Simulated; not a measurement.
## ZrSiH₆O₃F: molecular dynamics (part 1 of 3)

ZrSiH₆O₃F, multiplicity 2, computed with UKS PBE/def2-SVP.

It belongs to a series of runs on one base structure; here: dynamics from the highest image of the converged band. Figures and captions count atoms from 1; the log counts them from 0 in places.

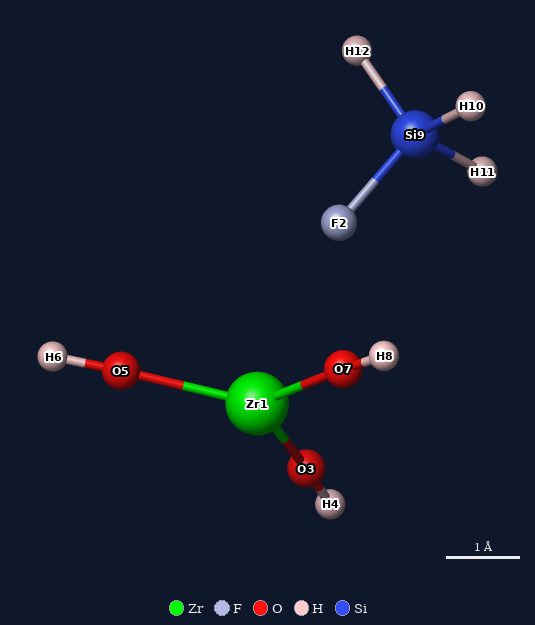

**Figure 1.** The starting structure (ball-and-stick view, seen at an oblique angle; atoms are numbered from 1 in the order of the input). Sticks mark near contacts. Bond lengths as drawn: F–Si 1.66 Å, H–O 0.97 Å, H–Si 1.50 Å and O–Zr 1.93 to 1.94 Å.

The input:
```yaml
crystal:
  periodic: [false, false, false]
  atoms:
    - { symbol: Zr, position_ang: [-0.180906, -0.31653, -0.525409] }
    - { symbol: F, position_ang: [-0.012044, 0.316588, 2.454432] }
    - { symbol: O, position_ang: [1.752437, -0.276691, -0.424631] }
    - { symbol: H, position_ang: [2.717851, -0.277989, -0.423596] }
    - { symbol: O, position_ang: [-1.138395, 1.23043, -1.183684] }
    - { symbol: H, position_ang: [-1.594766, 2.005221, -1.535388] }
    - { symbol: O, position_ang: [-1.170922, -1.878371, 0.052947] }
    - { symbol: H, position_ang: [-1.675535, -2.67195, 0.271177] }
    - { symbol: Si, position_ang: [0.041043, 0.100138, 4.094813] }
    - { symbol: H, position_ang: [-0.867398, -1.037711, 4.453787] }
    - { symbol: H, position_ang: [1.455257, -0.210121, 4.485854] }
    - { symbol: H, position_ang: [-0.418624, 1.368484, 4.749398] }
magnetization:
  spin_polarized: true
  initial_magnetization: 1
basis:
  gaussian: { orbitals: def2-SVP }
hamiltonian:
  xc: pbe
md:
  timestep: 0.5
  n_steps: 200
  ensemble: nve
  temperature: 300.0
  initial_velocities: maxwell_boltzmann
  seed: 2301
```

Run on 4 threads of Arm Neoverse V1, 24 GiB of memory available, shared host.

Launch command:
```bash
dft run input.yaml --threads 4 --pin off --max-ram 5120MiB --backend cpu --events-out ev --progress --plain --runs-dir out
```

The program's output:
```
Engine: dft, aarch64-unknown-linux-gnu
Functional definition: PBE
  parameter kappa = 0.804
  parameter beta = 0.06672455060314922
  exchange = pbe_x(kappa = kappa, mu = beta*pi^2/3)
  correlation = pbe_c(beta = beta)
1399 factors; their error is unknown
mean field evaluation 1: about -18077.7661 eV, gradient 7.3e1 eV
mean field evaluation 2: about -17852.1632 eV, gradient 2.1e2 eV
mean field evaluation 4: about -18094.5829 eV, gradient 2.1e1 eV
mean field evaluation 8: about -18096.8163 eV, gradient 6.4e-1 eV
mean field evaluation 16: about -18096.7557 eV, gradient 4.6e-4 eV
mean field -18096.75573766 eV, -665.0435069374 hartree, gradient 5.2e-5 eV, S^2 0.752057; 1 other end points of the search recorded, 0 dependent functions left out
the calculation of the forces begins
reference -18096.75582138 eV, -665.0435100141 hartree; 33, 32 occupied and 102, 103 virtual orbitals, 1399 factors
md step     0: t =     0.00 fs  T =   300.0 K  F+E_penalty+E_count = -18096.75573766 eV  E_kin = 0.387780 eV  conserved = -18096.36795766 eV  (45 SCF iters)
these checks for a lower state are left out or cut short: starts, cluster_reference, orbital_swaps, neighbouring_geometries, increment
1399 factors; their error is unknown
mean field evaluation 32: about -18096.7534 eV, gradient 1.6e-5 eV
mean field -18096.75337148 eV, -665.0434199820 hartree, gradient 1.6e-5 eV, S^2 0.752046; 0 other end points of the search recorded, 0 dependent functions left out
the calculation of the forces begins
reference -18096.75345514 eV, -665.0434230563 hartree; 33, 32 occupied and 102, 103 virtual orbitals, 1399 factors
md step     1: t =     0.50 fs  T =   298.2 K  F+E_penalty+E_count = -18096.75337148 eV  E_kin = 0.385442 eV  conserved = -18096.36792977 eV  (35 SCF iters)
[... from here on the SCF iterations and repeated set-up lines of each step are left out, up to the last step ...]
md step     2: t =     1.00 fs  T =   293.1 K  F+E_penalty+E_count = -18096.74671067 eV  E_kin = 0.378866 eV  conserved = -18096.36784493 eV  (35 SCF iters)
md step     3: t =     1.50 fs  T =   285.8 K  F+E_penalty+E_count = -18096.73711091 eV  E_kin = 0.369376 eV  conserved = -18096.36773526 eV  (35 SCF iters)
md step     4: t =     2.00 fs  T =   277.5 K  F+E_penalty+E_count = -18096.72629048 eV  E_kin = 0.358644 eV  conserved = -18096.36764655 eV  (35 SCF iters)
md step     5: t =     2.50 fs  T =   269.3 K  F+E_penalty+E_count = -18096.71564530 eV  E_kin = 0.348038 eV  conserved = -18096.36760774 eV  (35 SCF iters)
md step     6: t =     3.00 fs  T =   261.6 K  F+E_penalty+E_count = -18096.70580330 eV  E_kin = 0.338186 eV  conserved = -18096.36761746 eV  (35 SCF iters)
md step     7: t =     3.50 fs  T =   254.5 K  F+E_penalty+E_count = -18096.69663924 eV  E_kin = 0.328990 eV  conserved = -18096.36764902 eV  (35 SCF iters)
md step     8: t =     4.00 fs  T =   247.6 K  F+E_penalty+E_count = -18096.68767893 eV  E_kin = 0.320009 eV  conserved = -18096.36767036 eV  (35 SCF iters)
md step     9: t =     4.50 fs  T =   240.5 K  F+E_penalty+E_count = -18096.67859046 eV  E_kin = 0.310927 eV  conserved = -18096.36766384 eV  (35 SCF iters)
md step    10: t =     5.00 fs  T =   233.5 K  F+E_penalty+E_count = -18096.66946227 eV  E_kin = 0.301829 eV  conserved = -18096.36763327 eV  (36 SCF iters)
md step    11: t =     5.50 fs  T =   226.8 K  F+E_penalty+E_count = -18096.66075394 eV  E_kin = 0.293156 eV  conserved = -18096.36759764 eV  (35 SCF iters)
md step    12: t =     6.00 fs  T =   220.8 K  F+E_penalty+E_count = -18096.65300411 eV  E_kin = 0.285425 eV  conserved = -18096.36757949 eV  (35 SCF iters)
md step    13: t =     6.50 fs  T =   215.8 K  F+E_penalty+E_count = -18096.64647955 eV  E_kin = 0.278886 eV  conserved = -18096.36759352 eV  (29 SCF iters)
md step    14: t =     7.00 fs  T =   211.4 K  F+E_penalty+E_count = -18096.64094682 eV  E_kin = 0.273308 eV  conserved = -18096.36763920 eV  (29 SCF iters)
md step    15: t =     7.50 fs  T =   207.3 K  F+E_penalty+E_count = -18096.63568181 eV  E_kin = 0.267983 eV  conserved = -18096.36769913 eV  (36 SCF iters)
md step    16: t =     8.00 fs  T =   202.7 K  F+E_penalty+E_count = -18096.62974033 eV  E_kin = 0.261994 eV  conserved = -18096.36774615 eV  (36 SCF iters)
md step    17: t =     8.50 fs  T =   197.0 K  F+E_penalty+E_count = -18096.62239925 eV  E_kin = 0.254648 eV  conserved = -18096.36775102 eV  (36 SCF iters)
md step    18: t =     9.00 fs  T =   190.2 K  F+E_penalty+E_count = -18096.61360256 eV  E_kin = 0.245904 eV  conserved = -18096.36769899 eV  (36 SCF iters)
md step    19: t =     9.50 fs  T =   183.0 K  F+E_penalty+E_count = -18096.60418208 eV  E_kin = 0.236582 eV  conserved = -18096.36760021 eV  (28 SCF iters)
md step    20: t =    10.00 fs  T =   176.5 K  F+E_penalty+E_count = -18096.59568844 eV  E_kin = 0.228198 eV  conserved = -18096.36749004 eV  (28 SCF iters)
md step    21: t =    10.50 fs  T =   172.1 K  F+E_penalty+E_count = -18096.58983941 eV  E_kin = 0.222426 eV  conserved = -18096.36741328 eV  (28 SCF iters)
md step    22: t =    11.00 fs  T =   170.5 K  F+E_penalty+E_count = -18096.58783090 eV  E_kin = 0.220431 eV  conserved = -18096.36739975 eV  (28 SCF iters)
md step    23: t =    11.50 fs  T =   172.1 K  F+E_penalty+E_count = -18096.58988100 eV  E_kin = 0.222434 eV  conserved = -18096.36744735 eV  (27 SCF iters)
md step    24: t =    12.00 fs  T =   176.2 K  F+E_penalty+E_count = -18096.59525824 eV  E_kin = 0.227732 eV  conserved = -18096.36752589 eV  (28 SCF iters)
md step    25: t =    12.50 fs  T =   181.9 K  F+E_penalty+E_count = -18096.60273911 eV  E_kin = 0.235141 eV  conserved = -18096.36759773 eV  (28 SCF iters)
md step    26: t =    13.00 fs  T =   188.4 K  F+E_penalty+E_count = -18096.61118777 eV  E_kin = 0.243549 eV  conserved = -18096.36763883 eV  (28 SCF iters)
md step    27: t =    13.50 fs  T =   195.2 K  F+E_penalty+E_count = -18096.61993498 eV  E_kin = 0.252287 eV  conserved = -18096.36764774 eV  (48 SCF iters)
md step    28: t =    14.00 fs  T =   202.1 K  F+E_penalty+E_count = -18096.62881245 eV  E_kin = 0.261172 eV  conserved = -18096.36764055 eV  (28 SCF iters)
md step    29: t =    14.50 fs  T =   209.1 K  F+E_penalty+E_count = -18096.63791009 eV  E_kin = 0.270271 eV  conserved = -18096.36763900 eV  (28 SCF iters)
md step    30: t =    15.00 fs  T =   216.3 K  F+E_penalty+E_count = -18096.64723745 eV  E_kin = 0.279579 eV  conserved = -18096.36765822 eV  (28 SCF iters)
md step    31: t =    15.50 fs  T =   223.4 K  F+E_penalty+E_count = -18096.65647923 eV  E_kin = 0.288778 eV  conserved = -18096.36770140 eV  (28 SCF iters)
md step    32: t =    16.00 fs  T =   229.9 K  F+E_penalty+E_count = -18096.66495842 eV  E_kin = 0.297203 eV  conserved = -18096.36775497 eV  (36 SCF iters)
md step    33: t =    16.50 fs  T =   235.2 K  F+E_penalty+E_count = -18096.67184505 eV  E_kin = 0.304050 eV  conserved = -18096.36779543 eV  (35 SCF iters)
md step    34: t =    17.00 fs  T =   238.8 K  F+E_penalty+E_count = -18096.67652802 eV  E_kin = 0.308730 eV  conserved = -18096.36779842 eV  (36 SCF iters)
md step    35: t =    17.50 fs  T =   240.8 K  F+E_penalty+E_count = -18096.67899105 eV  E_kin = 0.311240 eV  conserved = -18096.36775135 eV  (36 SCF iters)
md step    36: t =    18.00 fs  T =   241.6 K  F+E_penalty+E_count = -18096.67998885 eV  E_kin = 0.312323 eV  conserved = -18096.36766624 eV  (36 SCF iters)
md step    37: t =    18.50 fs  T =   242.4 K  F+E_penalty+E_count = -18096.68085775 eV  E_kin = 0.313280 eV  conserved = -18096.36757756 eV  (35 SCF iters)
md step    38: t =    19.00 fs  T =   244.0 K  F+E_penalty+E_count = -18096.68297675 eV  E_kin = 0.315448 eV  conserved = -18096.36752840 eV  (28 SCF iters)
md step    39: t =    19.50 fs  T =   247.2 K  F+E_penalty+E_count = -18096.68710859 eV  E_kin = 0.319563 eV  conserved = -18096.36754575 eV  (28 SCF iters)
md step    40: t =    20.00 fs  T =   251.7 K  F+E_penalty+E_count = -18096.69298833 eV  E_kin = 0.325365 eV  conserved = -18096.36762346 eV  (28 SCF iters)
md step    41: t =    20.50 fs  T =   256.6 K  F+E_penalty+E_count = -18096.69941392 eV  E_kin = 0.331688 eV  conserved = -18096.36772601 eV  (35 SCF iters)
md step    42: t =    21.00 fs  T =   260.7 K  F+E_penalty+E_count = -18096.70478817 eV  E_kin = 0.336979 eV  conserved = -18096.36780947 eV  (35 SCF iters)
md step    43: t =    21.50 fs  T =   263.0 K  F+E_penalty+E_count = -18096.70779581 eV  E_kin = 0.339951 eV  conserved = -18096.36784522 eV  (34 SCF iters)
md step    44: t =    22.00 fs  T =   263.1 K  F+E_penalty+E_count = -18096.70785943 eV  E_kin = 0.340031 eV  conserved = -18096.36782884 eV  (35 SCF iters)
md step    45: t =    22.50 fs  T =   261.0 K  F+E_penalty+E_count = -18096.70520708 eV  E_kin = 0.337428 eV  conserved = -18096.36777859 eV  (35 SCF iters)
md step    46: t =    23.00 fs  T =   257.5 K  F+E_penalty+E_count = -18096.70059772 eV  E_kin = 0.332874 eV  conserved = -18096.36772383 eV  (35 SCF iters)
md step    47: t =    23.50 fs  T =   253.1 K  F+E_penalty+E_count = -18096.69488794 eV  E_kin = 0.327202 eV  conserved = -18096.36768552 eV  (35 SCF iters)
md step    48: t =    24.00 fs  T =   248.3 K  F+E_penalty+E_count = -18096.68867044 eV  E_kin = 0.320995 eV  conserved = -18096.36767588 eV  (35 SCF iters)
md step    49: t =    24.50 fs  T =   243.2 K  F+E_penalty+E_count = -18096.68210263 eV  E_kin = 0.314415 eV  conserved = -18096.36768801 eV  (34 SCF iters)
md step    50: t =    25.00 fs  T =   237.7 K  F+E_penalty+E_count = -18096.67500669 eV  E_kin = 0.307304 eV  conserved = -18096.36770291 eV  (35 SCF iters)
md step    51: t =    25.50 fs  T =   231.7 K  F+E_penalty+E_count = -18096.66717285 eV  E_kin = 0.299476 eV  conserved = -18096.36769651 eV  (36 SCF iters)
md step    52: t =    26.00 fs  T =   225.2 K  F+E_penalty+E_count = -18096.65872806 eV  E_kin = 0.291074 eV  conserved = -18096.36765371 eV  (36 SCF iters)
md step    53: t =    26.50 fs  T =   218.8 K  F+E_penalty+E_count = -18096.65036205 eV  E_kin = 0.282782 eV  conserved = -18096.36758010 eV  (36 SCF iters)
md step    54: t =    27.00 fs  T =   213.3 K  F+E_penalty+E_count = -18096.64323441 eV  E_kin = 0.275731 eV  conserved = -18096.36750317 eV  (28 SCF iters)
md step    55: t =    27.50 fs  T =   209.7 K  F+E_penalty+E_count = -18096.63853696 eV  E_kin = 0.271075 eV  conserved = -18096.36746212 eV  (28 SCF iters)
md step    56: t =    28.00 fs  T =   208.4 K  F+E_penalty+E_count = -18096.63689656 eV  E_kin = 0.269412 eV  conserved = -18096.36748435 eV  (28 SCF iters)
md step    57: t =    28.50 fs  T =   209.2 K  F+E_penalty+E_count = -18096.63796540 eV  E_kin = 0.270399 eV  conserved = -18096.36756614 eV  (49 SCF iters)
md step    58: t =    29.00 fs  T =   211.0 K  F+E_penalty+E_count = -18096.64047639 eV  E_kin = 0.272803 eV  conserved = -18096.36767355 eV  (29 SCF iters)
md step    59: t =    29.50 fs  T =   212.7 K  F+E_penalty+E_count = -18096.64275872 eV  E_kin = 0.274997 eV  conserved = -18096.36776195 eV  (35 SCF iters)
md step    60: t =    30.00 fs  T =   213.2 K  F+E_penalty+E_count = -18096.64342698 eV  E_kin = 0.275629 eV  conserved = -18096.36779836 eV  (35 SCF iters)
md step    61: t =    30.50 fs  T =   212.1 K  F+E_penalty+E_count = -18096.64189190 eV  E_kin = 0.274115 eV  conserved = -18096.36777738 eV  (35 SCF iters)
md step    62: t =    31.00 fs  T =   209.5 K  F+E_penalty+E_count = -18096.63847237 eV  E_kin = 0.270758 eV  conserved = -18096.36771460 eV  (36 SCF iters)
md step    63: t =    31.50 fs  T =   206.2 K  F+E_penalty+E_count = -18096.63414306 eV  E_kin = 0.266502 eV  conserved = -18096.36764060 eV  (28 SCF iters)
md step    64: t =    32.00 fs  T =   203.1 K  F+E_penalty+E_count = -18096.63006708 eV  E_kin = 0.262483 eV  conserved = -18096.36758359 eV  (28 SCF iters)
md step    65: t =    32.50 fs  T =   200.8 K  F+E_penalty+E_count = -18096.62714133 eV  E_kin = 0.259579 eV  conserved = -18096.36756252 eV  (28 SCF iters)
md step    66: t =    33.00 fs  T =   199.7 K  F+E_penalty+E_count = -18096.62570959 eV  E_kin = 0.258132 eV  conserved = -18096.36757753 eV  (28 SCF iters)
md step    67: t =    33.50 fs  T =   199.5 K  F+E_penalty+E_count = -18096.62554811 eV  E_kin = 0.257934 eV  conserved = -18096.36761438 eV  (28 SCF iters)
md step    68: t =    34.00 fs  T =   199.9 K  F+E_penalty+E_count = -18096.62609890 eV  E_kin = 0.258450 eV  conserved = -18096.36764861 eV  (28 SCF iters)
md step    69: t =    34.50 fs  T =   200.5 K  F+E_penalty+E_count = -18096.62684862 eV  E_kin = 0.259190 eV  conserved = -18096.36765879 eV  (28 SCF iters)
md step    70: t =    35.00 fs  T =   201.2 K  F+E_penalty+E_count = -18096.62765639 eV  E_kin = 0.260017 eV  conserved = -18096.36763906 eV  (28 SCF iters)
md step    71: t =    35.50 fs  T =   202.1 K  F+E_penalty+E_count = -18096.62883484 eV  E_kin = 0.261230 eV  conserved = -18096.36760488 eV  (28 SCF iters)
md step    72: t =    36.00 fs  T =   203.7 K  F+E_penalty+E_count = -18096.63089884 eV  E_kin = 0.263312 eV  conserved = -18096.36758725 eV  (28 SCF iters)
md step    73: t =    36.50 fs  T =   206.2 K  F+E_penalty+E_count = -18096.63409692 eV  E_kin = 0.266485 eV  conserved = -18096.36761173 eV  (28 SCF iters)
md step    74: t =    37.00 fs  T =   209.2 K  F+E_penalty+E_count = -18096.63802888 eV  E_kin = 0.270350 eV  conserved = -18096.36767865 eV  (29 SCF iters)
md step    75: t =    37.50 fs  T =   211.9 K  F+E_penalty+E_count = -18096.64163883 eV  E_kin = 0.273877 eV  conserved = -18096.36776196 eV  (29 SCF iters)
md step    76: t =    38.00 fs  T =   213.4 K  F+E_penalty+E_count = -18096.64362556 eV  E_kin = 0.275804 eV  conserved = -18096.36782138 eV  (35 SCF iters)
md step    77: t =    38.50 fs  T =   212.9 K  F+E_penalty+E_count = -18096.64304896 eV  E_kin = 0.275221 eV  conserved = -18096.36782773 eV  (35 SCF iters)
md step    78: t =    39.00 fs  T =   210.4 K  F+E_penalty+E_count = -18096.63978243 eV  E_kin = 0.272005 eV  conserved = -18096.36777737 eV  (35 SCF iters)
md step    79: t =    39.50 fs  T =   206.5 K  F+E_penalty+E_count = -18096.63459041 eV  E_kin = 0.266901 eV  conserved = -18096.36768901 eV  (35 SCF iters)
md step    80: t =    40.00 fs  T =   202.1 K  F+E_penalty+E_count = -18096.62883853 eV  E_kin = 0.261244 eV  conserved = -18096.36759467 eV  (30 SCF iters)
md step    81: t =    40.50 fs  T =   198.4 K  F+E_penalty+E_count = -18096.62399340 eV  E_kin = 0.256468 eV  conserved = -18096.36752571 eV  (30 SCF iters)
md step    82: t =    41.00 fs  T =   196.2 K  F+E_penalty+E_count = -18096.62112954 eV  E_kin = 0.253628 eV  conserved = -18096.36750116 eV  (30 SCF iters)
md step    83: t =    41.50 fs  T =   195.8 K  F+E_penalty+E_count = -18096.62062452 eV  E_kin = 0.253101 eV  conserved = -18096.36752316 eV  (30 SCF iters)
md step    84: t =    42.00 fs  T =   196.9 K  F+E_penalty+E_count = -18096.62213385 eV  E_kin = 0.254559 eV  conserved = -18096.36757532 eV  (30 SCF iters)
md step    85: t =    42.50 fs  T =   199.0 K  F+E_penalty+E_count = -18096.62484689 eV  E_kin = 0.257216 eV  conserved = -18096.36763063 eV  (37 SCF iters)
md step    86: t =    43.00 fs  T =   201.3 K  F+E_penalty+E_count = -18096.62791032 eV  E_kin = 0.260247 eV  conserved = -18096.36766313 eV  (37 SCF iters)
```

Cost: the PBE/def2-SVP dynamics run behind this (12 atoms in its input) took 11 min (wall time) on 4 threads of Arm Neoverse V1. The machine was shared, and the program was a development build.
